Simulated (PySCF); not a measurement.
## EPR calculation, with input and output: Al$_{3}$N$_{3}$H$_{5}$O

- system: Al$_{3}$N$_{3}$H$_{5}$O, multiplicity 2, SMILES [O][Al]1[NH][AlH][NH][AlH][NH]1
- method: UKS B3LYP, IGLO-III on Al N O, pcH-1 on H, non-relativistic, mean-field spin-orbit, GIAO (PySCF 2.14.0)

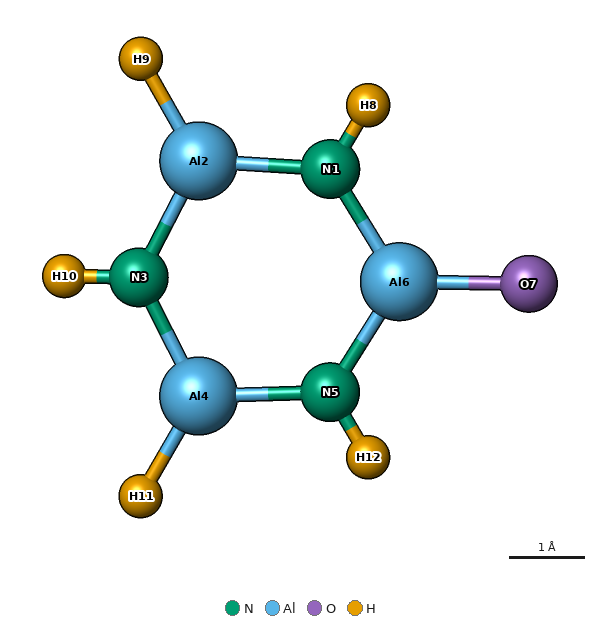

**Figure 1.** The structure as given in the input (ball-and-stick view, seen at a tilt; atoms are numbered from 1 in the order of the input). Sticks mark near contacts. Bond lengths as drawn: Al–H 1.58 Å, Al–N 1.78 to 1.80 Å, Al–O 1.76 Å and H–N 1.02 Å.

### Input
```
{"job": {"kind": "epr"}, "charge": 0, "multiplicity": 2}
N     -1.275592    -0.946134     0.713722
Al    -0.035488    -1.836224    -0.231371
N      1.249227    -0.801788    -0.935958
Al     1.374208     0.978661    -0.759500
N      0.065606     1.723707     0.217584
Al    -1.280143     0.820110     0.962033
O     -2.545988     1.629579     1.885419
H     -2.025119    -1.483876     1.143309
H     -0.077890    -3.408523    -0.423859
H      1.965331    -1.264746    -1.491898
H      2.541248     1.829230    -1.412149
H      0.082911     2.732536     0.349660
```

The first line tells a small driver script what to run in PySCF; the rest is the geometry in Å.

Run on 1 CPU thread, shared host.

Command:
```bash
OMP_NUM_THREADS=1 python <driver script> task.json out
```

### Log
```
UKS, coarse grid
  cycle   1  E = -969.59719210  |g| = 1.01e+00
  cycle   2  E = -959.14088412  |g| = 2.41e+00
  cycle   3  E = -969.38439889  |g| = 1.07e+00
  cycle   4  E = -969.81251535  |g| = 5.93e-01
  cycle   5  E = -970.06280437  |g| = 4.10e-01
  cycle   6  E = -970.10009393  |g| = 3.65e-01
  cycle   7  E = -970.14856365  |g| = 1.99e-01
  cycle   8  E = -970.17456033  |g| = 3.08e-02
  cycle   9  E = -970.17506505  |g| = 1.81e-02
  cycle  10  E = -970.17523658  |g| = 4.32e-03
  cycle  11  E = -970.17525081  |g| = 9.36e-04
  cycle  12  E = -970.17525229  |g| = 8.93e-04
UKS, final grid
  cycle   1  E = -970.17524843  |g| = 1.71e-03
  cycle   2  E = -970.17524507  |g| = 3.31e-03
  cycle   3  E = -970.17524968  |g| = 7.29e-05
  cycle   4  E = -970.17524968  |g| = 4.27e-05
  cycle   5  E = -970.17524968  |g| = 1.95e-05
E = -970.17524968 Eh   <S^2> = 0.7531 (exact 0.7500)
g shifts (ppm)      1          2          3
  rmc          -282       -282       -282
  gc            -11         58         50
  oz_so         145      14477      48981
  total        -149      14253      48749
hyperfine (MHz)  atom isotope    a_iso     a_fc   dipolar eigenvalues
    0   14N       1.25       1.25     -0.91     -0.86      1.77
    1  27Al       1.82       1.82     -0.77     -0.72      1.50
    2   14N      -0.06      -0.06     -0.05     -0.02      0.07
    3  27Al       1.85       1.85     -0.78     -0.72      1.50
    4   14N       1.26       1.26     -0.92     -0.86      1.78
    5  27Al     -49.46     -49.46     -2.67     -0.69      3.36
    6   17O     -35.97     -35.97   -264.73    130.70    134.03
    7    1H      -0.34      -0.34     -3.24     -1.57      4.81
    8    1H       2.54       2.54     -0.41     -0.35      0.76
    9    1H      -0.08      -0.08     -0.36     -0.28      0.64
   10    1H       2.55       2.55     -0.41     -0.35      0.76
   11    1H      -0.33      -0.33     -3.25     -1.57      4.83
```

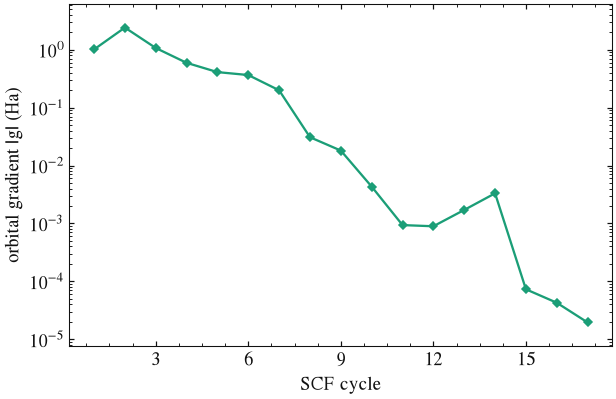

**Figure 2.** Convergence of the self-consistent field: orbital gradient |g| against the SCF cycle. All cycles printed in the log are drawn one after another.

### Summary

```tsv
quantity	value
outcome	converged
total energy	−970.175250 hartree
⟨S²⟩	0.753
isotropic g	2.0233
wall time	68 s
peak memory	1.3 GiB
```

### Notes

Checks after the run noted: orbitally degenerate or nearly so: second-order g, spin-orbit hyperfine and D do not apply.

Hardware: one thread of Intel Xeon 6975P-C. The machine was shared with other jobs.
